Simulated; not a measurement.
The structure in question:

```
CELL_PARAMETERS angstrom
5.46417 0.00000 0.00000
0.00000 5.46417 0.00000
0.00000 0.00000 5.46417
ATOMIC_POSITIONS crystal
Si 0.50000 0.00000 0.50000
Si 0.25000 0.25000 0.25000
Si 0.50000 0.50000 0.00000
Si 0.25000 0.75000 0.75000
Si 0.00000 0.00000 0.00000
Si 0.75000 0.25000 0.75000
Si 0.00000 0.50000 0.50000
Si 0.75000 0.75000 0.25000
```

Question: Summarise the structure in words.

Answer: The element is silicon. Space group: Fd-3m (No. 227). Lattice: face-centred cubic. In terms of structure types, this is diamond. The cell holds eight atoms. Si is linked to four Si in a tetrahedral arrangement at 2.37 Å. The bonds build a three-dimensional framework.

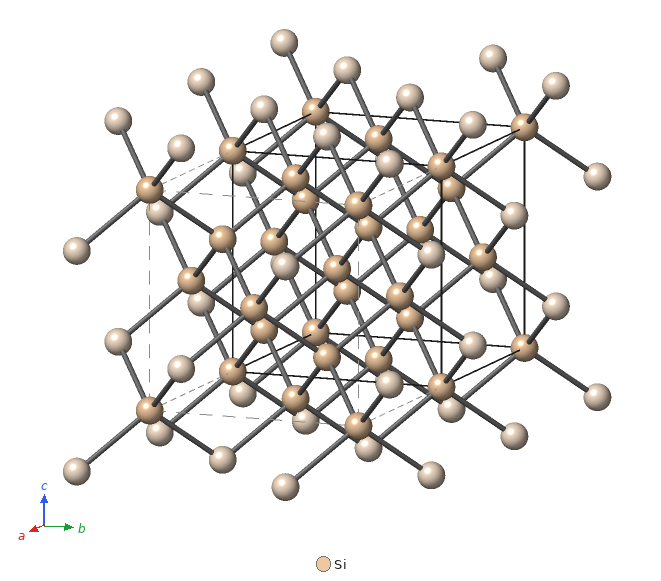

Ball-and-stick representation of a periodic structure, projected slightly off an axis. The picture spans 2×1×1 cells, one conventional unit cell being drawn with solid lines. The bonded neighbours beyond the faces are included, in fainter colours. Colours: silicon light orange.

Origin of the cell: the standard structure of this element. The cell was then strained or its atoms displaced on purpose. It went into a calculation with the program.

A run of the PBE single point with spin-orbit coupling behind this (2 atoms in its input) took 4.2 s (wall time) on 4 threads (processor not recorded). The program was a development build.
